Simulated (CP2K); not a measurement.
# 70SiO₂–30Na₂O (mol %) glass: how the network is joined

A 70SiO₂–30Na₂O (mol %) glass at 2.49 g/cm³. 120 atoms were held at 4000 K as a melt, then quenched to 300 K at 60 K/ps, with the pair potential of Pedone and co-workers (2006). After that cell and atoms were relaxed with PBE in CP2K.

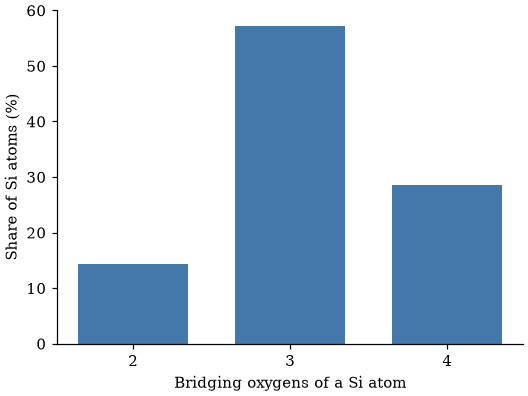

All 28 Si atoms have four oxygen neighbours. Bonds to Na aren't counted here. An oxygen bridges where it is bound to two or more Si atoms: 44 of the 68 oxygens do, 24 hang on one such atom. On average a Si atom has 3.14 bridging oxygens. The composition alone fixes this mean: with 68 oxygens for 28 fourfold Si atoms and no oxygen left over, it has to be 8 − 2 × 68/28 = 3.14. The spread about it is the melt's doing. Neighbouring units (each a Si atom with its oxygens) share one corner each, never an edge.

Unless a measurement is named, the values are calculated.

The run (CP2K, relaxation, PBE, Na6Si7O17, 120 atoms, k-mesh 1×1×1, basis DZVP-MOLOPT-SR-GTH) took 23 min on 8 MPI ranks of Arm Neoverse V1, shared host.
